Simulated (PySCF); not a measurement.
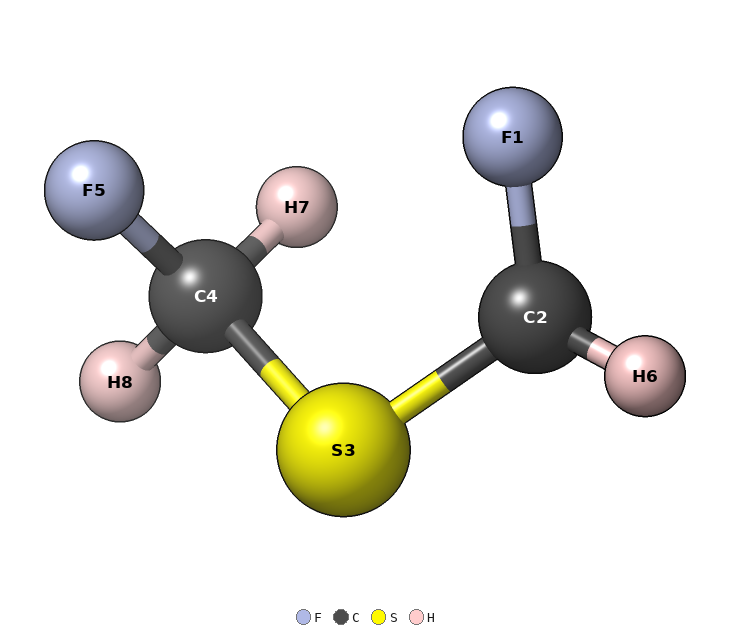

Charge 0, doublet. The computed structure is the end point of a GFN2-xTB optimisation. No frequency run is at hand to confirm it as a minimum. Computed with UKS B3LYP, pcH-1 on C F H S, non-relativistic (PySCF 2.14.0). Fermi-contact and spin-dipolar terms alone, no spin-orbit part.

### Which nucleus has the largest dipolar (anisotropic) hyperfine coupling?

19F at F1: principal values −247.6, −216.1, 463.6 MHz.

List the isotropic and dipolar parts for the nuclei with the largest dipolar parts, one of each equivalent set.

```csv
atom,isotope,a_iso (MHz),dipolar part (MHz)
F1,19F,232.0,"−247.6, −216.1, 463.6"
C2,13C,267.9,"−73.6, −69.8, 143.4"
S3,33S,2.6,"−20.4, −16.2, 36.6"
H6,1H,−26.5,"−31.1, −4.5, 35.6"
F5,19F,38.5,"−4.2, −2.7, 6.9"
H7,1H,1.5,"−4.8, −2.0, 6.8"
C4,13C,10.1,"−3.1, −2.6, 5.7"
H8,1H,2.7,"−2.4, −1.8, 4.1"
```

The PySCF run behind this (8 atoms in its input) took 40 s of wall time on one thread of AMD EPYC, with a peak memory of 0.64 GiB. The host was shared with other jobs.
